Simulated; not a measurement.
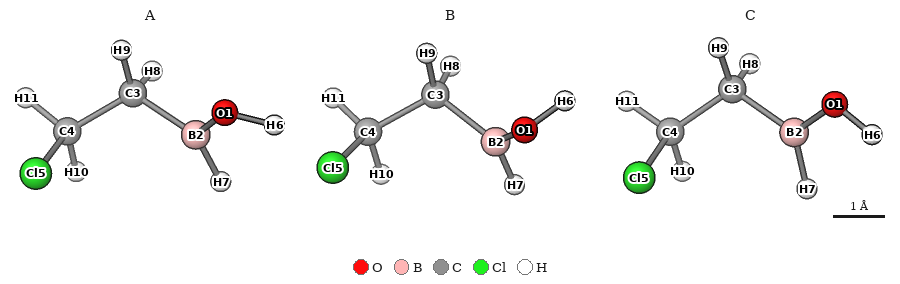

3 geometries from one relaxation of C2H6BClO, in shuffled order. The picture is a ball-and-stick view, seen at a tilt.

The run was meant to prepare an end point of a later path (hydrogen shift) calculation, from a guessed geometry; whether the relaxed structure still is that end point isn't judged here.

Level of theory: RKS PBE-D4/cc-pVDZ. Set-up: no spin polarisation; force threshold 0.02 eV/Å; at most 50 steps.

Put them in the order of the run, from the start to the converged end.

B, A, C. They are steps 0, 3, 12, at +1.224 eV, +0.173 eV relative to the last. The energy falls by 1.224 eV in 12 geometry steps. The largest force component goes from 3.3 to 0.01 eV/Å. The largest move after the best rigid fit is that of H6, 0.69 Å. By element the largest moves are H 0.69 Å, O 0.60 Å, Cl 0.25 Å, B 0.21 Å, C 0.13 Å. Near-neighbour distances that change, for instance: O1–B2 1.457 → 1.367 Å, C4–Cl5 1.740 → 1.827 Å, B2–H7 1.152 → 1.224 Å, C3–H9 1.169 → 1.110 Å. Among the angles between lasting bonds that change: C3–C4–H10 104.3° → 112.1°, Cl5–C4–H11 113.1° → 105.6°, B2–O1–H6 106.0° → 111.5°. Among other motions, groups turn about O1–B2 by about 85°, B2–C3 by about 25°.

Cost: the PBE-D4/cc-pVDZ relaxation behind this (11 atoms in its input) took 31 s of wall time on 2 threads of Arm Neoverse V1, with a peak memory of 0.15 GiB. Launch command: `dft run input.yaml --threads 2 --pin off --max-ram 3072MiB --backend cpu --events-out ev --progress --plain --runs-dir out`. The host was shared, and the program was a development build.
